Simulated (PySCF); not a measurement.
# C3H8O: NMR shielding calculation

The run: NMR shielding calculation of C3H8O (Ethane, methoxy-). Method and program: GIAO KT2/pcSseg-1 NMR shielding, non-relativistic, IEF-PCM acetone (PySCF 2.14.0).

The geometry comes from this level: GFN2-xTB, MD frame at 6600 fs, 700 K. Figures and captions count atoms from 1; the log counts them from 0 in places.

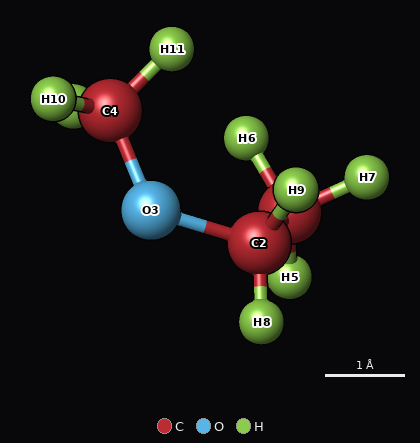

Fig. 1: The structure as given in the input (ball-and-stick view, seen at a tilt; atoms are numbered from 1 in the order of the input). Bond lengths as drawn: C–C 1.50 Å, C–H 1.01 to 1.14 Å and C–O 1.38 to 1.46 Å.

**Input**
```
{"job": {"kind": "nmr", "xc": "KT2", "basis": "pcSseg-1", "pop": false, "solvent": "acetone"}, "charge": 0, "multiplicity": 1}
C      3.046833    -3.692203     5.015048
C      3.012724    -2.212133     4.754945
O      2.800724    -1.956978     3.329214
C      3.519018    -2.530380     2.296502
H      2.158602    -4.032365     5.450842
H      3.459492    -4.219044     4.110989
H      3.890578    -3.869381     5.660448
H      2.249887    -1.768691     5.242273
H      4.051183    -1.736180     4.781408
H      3.561892    -1.771321     1.527872
H      4.514589    -2.881110     2.611840
H      3.017319    -3.409434     1.933860
```

The first line tells a small driver script what to run in PySCF; the rest is the geometry in Å.

Machine: 1 CPU thread, shared host.

Command:
```bash
OMP_NUM_THREADS=1 python <driver script> task.json out
```

**What the program printed**
```
coarse grid: 9304 points
cycle   1  E = -197.2562065948  dE =  2.884e-01  |g| = 7.220e-01  |ddm| = 2.793e+00
cycle   2  E = -197.0124304771  dE =  2.438e-01  |g| = 1.309e+00  |ddm| = 2.074e+00
cycle   3  E = -197.3583213868  dE = -3.459e-01  |g| = 1.479e-01  |ddm| = 1.628e+00
cycle   4  E = -197.3624147263  dE = -4.093e-03  |g| = 5.655e-02  |ddm| = 1.392e-01
cycle   5  E = -197.3631690927  dE = -7.544e-04  |g| = 9.089e-03  |ddm| = 4.581e-02
cycle   6  E = -197.3631862617  dE = -1.717e-05  |g| = 2.202e-03  |ddm| = 7.773e-03
cycle   7  E = -197.3631872425  dE = -9.807e-07  |g| = 9.347e-04  |ddm| = 2.203e-03
final grid: 87808 points
cycle   8  E = -197.4037411354  dE = -1.441e-04  |g| = 1.319e-02  |ddm| = 3.434e-02
cycle   9  E = -197.4036915111  dE =  4.962e-05  |g| = 2.026e-02  |ddm| = 2.800e-02
cycle  10  E = -197.4037773138  dE = -8.580e-05  |g| = 2.598e-03  |ddm| = 1.796e-02
cycle  11  E = -197.4037786056  dE = -1.292e-06  |g| = 3.563e-04  |ddm| = 1.732e-03
cycle  12  E = -197.4037786355  dE = -2.989e-08  |g| = 1.013e-04  |ddm| = 3.175e-04
cycle  13  E = -197.4037786377  dE = -2.222e-09  |g| = 3.639e-05  |ddm| = 1.036e-04
cycle  14  E = -197.4037786380  dE = -3.255e-10  |g| = 3.643e-06  |ddm| = 2.951e-05
```

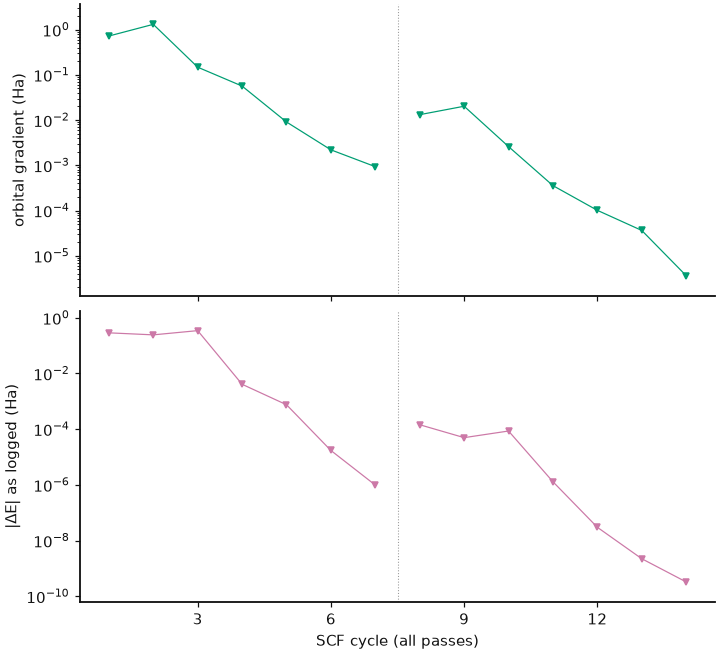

Fig. 2: Convergence of the self-consistent field: orbital gradient and size of the energy change against the SCF cycle. The dotted line marks the change from a coarse to the final integration grid. The first 7 cycles use a coarse grid, the final grid takes over at cycle 8, and the field converges after 14 cycles in all.

```
converged SCF energy = -197.4037786380

GIAO shielding tensors (ppm)
atom      isotropic    diamagn.    paramagn.     s11        s22        s33       span
  0 C      178.272     240.555     -62.283    158.747    178.099    197.970     39.223
  1 C      110.856     244.594    -133.738     74.291     94.519    163.757     89.466
  2 O      314.298     424.185    -109.887    257.426    280.850    404.617    147.191
  3 C      133.881     246.872    -112.992    101.073    117.774    182.795     81.722
  4 H       31.256      27.186       4.070     26.997     28.839     37.932     10.935
  5 H       29.181      26.834       2.347     24.787     30.030     32.725      7.938
  6 H       30.776      17.392      13.384     26.611     28.542     37.176     10.565
  7 H       28.642      34.918      -6.276     24.311     29.555     32.061      7.750
  8 H       26.166      26.829      -0.662     19.292     27.358     31.848     12.556
  9 H       27.708      35.206      -7.498     23.360     25.648     34.118     10.758
 10 H       28.406      29.466      -1.060     25.083     26.218     33.917      8.833
 11 H       28.267      35.139      -6.871     24.023     26.088     34.691     10.669
```

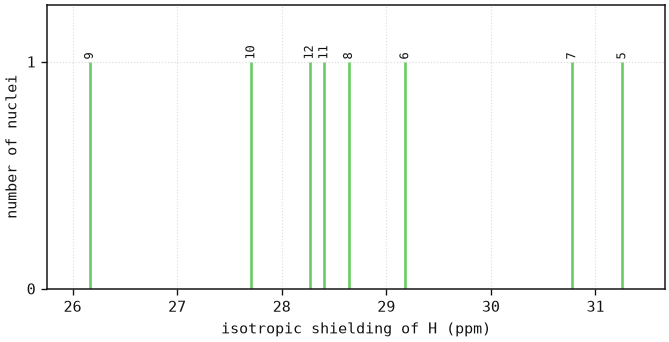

Fig. 3: Isotropic shieldings of the hydrogen nuclei in this fixed geometry, labelled by atom number; shielding grows to the right, so chemical shift grows to the left. The least shielded is H9 (26.2 ppm), the most shielded H5 (31.3 ppm).

**Summary**

- outcome: converged
- total energy: −197.403779 hartree
- HOMO: −5.31 eV
- LUMO: 0.75 eV
- dipole moment: 1.67 D
- isotropic shielding, C: 110.9 to 178.3 ppm
- isotropic shielding, O: 314.3 ppm
- isotropic shielding, H: 26.2 to 31.3 ppm
- wall time: 5.6 s
- peak memory: 0.5 GiB

Hardware used: one thread of Arm Neoverse V1. The machine was shared with other jobs.
